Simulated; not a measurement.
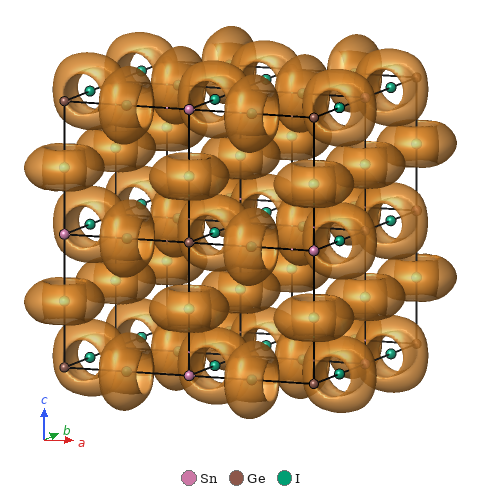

Figure. SnGeI6. Isosurface of the ELF at 0.7 (orange), seen slightly off an axis. Only the valence region is drawn (cores and ρ < 0.01 e/Å³ removed). Sticks mark near contacts.

Space group Fm-3m; a cell that goes back to a database of computed crystals (as listed there, or changed since), not necessarily the ambient phase; started from the MgZrF6-225 prototype, which need not be the ambient phase.

Computed with DFT, r2SCAN+rVV10, plane waves, PAW.

In a PAW calculation such maps are meaningful between the atoms, not at the nuclei.

```xyz
32
Lattice="11.5975 0.0000 0.0000 0.0000 11.5975 0.0000 0.0000 0.0000 11.5975" Properties=species:S:1:pos:R:3 pbc="T T T"
Sn    5.7988    0.0000    0.0000
Sn    0.0000    5.7988    0.0000
Sn    0.0000    0.0000    5.7988
Sn    5.7988    5.7988    5.7988
Ge    0.0000    0.0000    0.0000
Ge    5.7988    5.7988    0.0000
Ge    5.7988    0.0000    5.7988
Ge    0.0000    5.7988    5.7988
I     2.8901    0.0000    0.0000
I     8.6889    5.7988    0.0000
I     8.6889    0.0000    5.7988
I     2.8901    5.7988    5.7988
I     8.7074    0.0000    0.0000
I     2.9087    5.7988    0.0000
I     2.9087    0.0000    5.7988
I     8.7074    5.7988    5.7988
I     0.0000    2.8901    0.0000
I     5.7988    8.6889    0.0000
I     5.7988    2.8901    5.7988
I     0.0000    8.6889    5.7988
I     5.7988    2.9087    0.0000
I     0.0000    8.7074    0.0000
I     0.0000    2.9087    5.7988
I     5.7988    8.7074    5.7988
I     0.0000    0.0000    2.8901
I     5.7988    5.7988    2.8901
I     5.7988    0.0000    8.6889
I     0.0000    5.7988    8.6889
I     5.7988    0.0000    2.9087
I     0.0000    5.7988    2.9087
I     0.0000    0.0000    8.7074
I     5.7988    5.7988    8.7074
```

### Identify the bonds, lone pairs and shells in this picture.

At this value the surface marks out 24 regions wrapped around I (the valence shell of each), counted in one cell of 32 atoms. Any copies at cell faces, edges or corners count once. Profiles from the grid: Ge–I (2.89 Å): the ELF is about 0.50 at the midpoint. Sn–I (2.91 Å): the ELF peaks at about 0.65 in the valence shell of I, 1.2 Å from its nucleus, and is about 0.55 at the midpoint.

The r2SCAN+rVV10 single point behind this (8 atoms in its input) took 20 s of wall time on 4 threads of Arm Neoverse V2, with a peak memory of 2.7 GiB. Launch command: `dft run input.yaml --threads 4 --pin off --max-ram 4608MiB --backend cpu --events-out ev --progress --plain --runs-dir out`. The host was shared, and the program was a development build.
